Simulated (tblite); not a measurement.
**Run report: C6H18OSi2, frequency calculation**

- system: C6H18OSi2 (hexamethyldisiloxane)
- method: GFN2-xTB harmonic vibrations, gas phase (tblite 0.8.0)

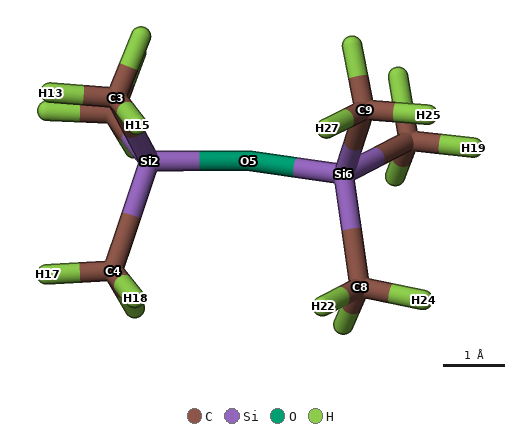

**Figure 1.** The input geometry (stick view, seen at a tilt; atoms are numbered from 1 in the order of the input). Bond lengths as drawn: C–H 1.09 Å, C–Si 1.90 to 1.91 Å and O–Si 1.63 Å.

**Results in brief**

```tsv
quantity	value
outcome	converged
total energy	−806.0563 eV
zero-point energy	141.7210 kcal/mol
hardware	1 CPU thread, shared host
wall time	3.2 s
peak memory	0.19 GiB
```

**Input file**
```
{"job": {"kind": "ir", "xc": "GFN2-xTB", "basis": "xTB"}, "charge": 0, "multiplicity": 1}
C     -2.382158     0.649313    -1.763805
Si    -1.604265     0.113059    -0.111178
C     -1.995650     1.360872     1.274508
C     -2.166963    -1.638138     0.387722
O      0.009717     0.097413    -0.357300
Si     1.604087    -0.066741    -0.047751
C      2.498962     0.261475    -1.695477
C      1.928614    -1.838819     0.571093
C      2.105323     1.204500     1.279648
H     -3.464335     0.694264    -1.697390
H     -2.129368    -0.042819    -2.560858
H     -2.029385     1.631670    -2.061785
H     -3.064254     1.460034     1.436043
H     -1.606190     2.345055     1.032288
H     -1.547946     1.056343     2.215870
H     -1.894550    -2.367788    -0.368908
H     -3.242784    -1.690706     0.522233
H     -1.704365    -1.949146     1.319678
H      3.574802     0.171028    -1.583815
H      2.185672    -0.443600    -2.459287
H      2.288441     1.259465    -2.067412
H      1.416104    -2.027331     1.509624
H      1.573828    -2.572373    -0.146355
H      2.986538    -2.020047     0.731973
H      3.169598     1.163608     1.488452
H      1.870565     2.216302     0.963326
H      1.580170     1.025954     2.213188
```

The first line tells a small driver script what to run in tblite; the rest is the geometry in Å.

Launched with:
```bash
OMP_NUM_THREADS=1 python <driver script> task.json out
```

**What the program printed**
```
mode    cm-1     km/mol
  1     -12.8      0.00
  2      30.7      0.63
  3      34.4      0.63
  4      76.8      0.00
  5      87.0      0.01
  6      95.6      0.01
  7      97.8      0.00
  8     107.2      0.04
  9     111.1      0.10
 10     134.2      0.00
 11     138.6      0.16
 12     149.7      0.11
 13     167.3      0.64
 14     171.6      0.96
 15     201.0     18.42
 16     203.5      0.01
 17     209.5      4.67
 18     264.6     38.55
 19     268.7     44.29
 20     492.5      4.45
 21     632.2      5.16
 22     676.2      0.89
 23     733.1      1.15
 24     735.8     20.07
 25     737.0      0.43
 26     739.3     18.56
 27     773.7      0.00
 28     774.4      0.00
 29     787.4      0.00
 30     791.0      1.24
 31     792.1      0.86
 32     792.8      1.06
 33     846.9      2.75
 34     847.0      0.23
 35     848.7    324.87
 36     862.0    445.20
 37     863.4    432.55
 38     890.0     14.18
 39    1029.1   1096.40
 40    1372.1      0.31
 41    1372.5      0.21
 42    1374.1     35.23
 43    1374.7     23.73
 44    1375.1     33.37
 45    1377.5      5.21
 46    1482.6      0.00
 47    1484.7      0.00
 48    1484.8      0.01
 49    1485.3      0.01
 50    1487.3      0.00
 51    1487.7      0.01
 52    1488.4      0.04
 53    1490.3      0.50
 54    1491.2      0.49
 55    1491.6      1.60
 56    1492.7      0.74
 57    1496.1      0.15
 58    3038.2      1.77
 59    3039.6      7.72
 60    3040.3     38.25
 61    3041.1     26.82
 62    3041.8      6.81
 63    3042.3     53.56
 64    3043.0     12.41
 65    3043.3      1.56
 66    3044.9      0.83
 67    3045.3     12.16
 68    3046.9     28.71
 69    3047.5     22.56
 70    3049.2     24.53
 71    3049.9      7.12
 72    3050.4     77.23
 73    3050.7     31.94
 74    3052.6    150.38
 75    3053.5     33.27
ZPE 592.963  H(298)-E 641.767  G(298)-E 479.509 kJ/mol  S 544.22 J/(mol K)
```

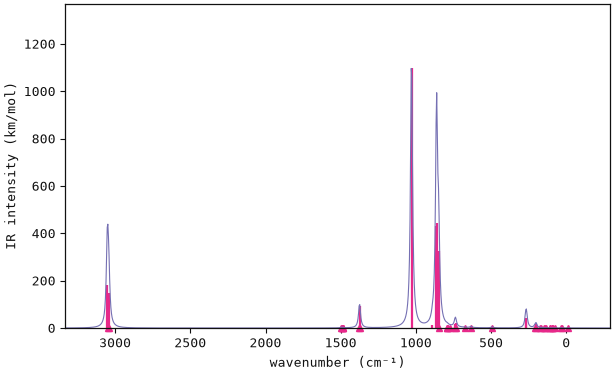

**Figure 2.** Harmonic infrared spectrum, unscaled: sticks (degenerate modes added up, dark ones marked on the axis) with a Lorentzian envelope of 16 cm⁻¹ full width, scaled to the tallest stick; imaginary modes are drawn at negative wavenumbers. 75 modes from 13i to 3054 cm⁻¹, 1 imaginary beyond 8i (13i cm⁻¹): not a clean minimum; so soft a mode can be a shallow saddle, an incomplete relaxation or noise of the force constants. The strongest line is at 1029 cm⁻¹ (1096 km/mol).

Hardware used: one thread of Arm Neoverse N1. The machine was shared with other jobs.
